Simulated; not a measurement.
# Phonon branches of Ti₂CF₂

A single layer of Ti₂CF₂ with a hexagonal cell, 4.8 Å from its lowest to its highest nuclei, a = 3.055 Å in the plane. The plot shows phonons computed with PBE by linear response on a 4 × 4 × 1 mesh of wavevectors (a plane-wave cutoff of 420 eV and 20 × 20 × 1 k-points). The density of states is smoothed a little.

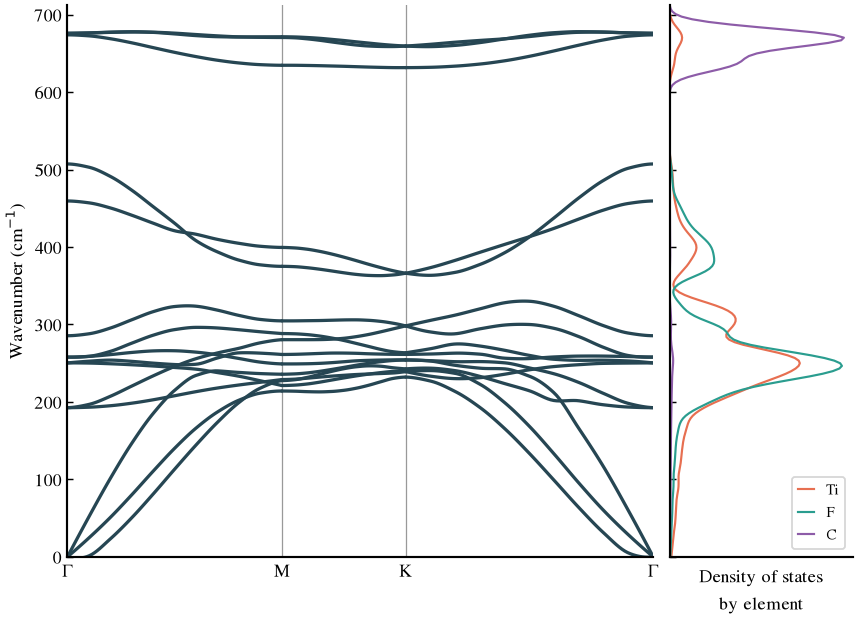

A gap from 507 to 632 cm⁻¹ parts the lower 12 branches from the upper 3. With these modes the heat capacity at 300 K is 79 % of the Dulong–Petit value. The zero-point energy comes to 64 meV per atom.

Run time: 9.3 min on 8 threads of Intel Xeon 6975P-C (Granite Rapids), shared host (DFPT phonons, PBE, Ti2CF2, 5 atoms, k-mesh 20×20×1, cutoff 420 eV, q-mesh 4×4×1).
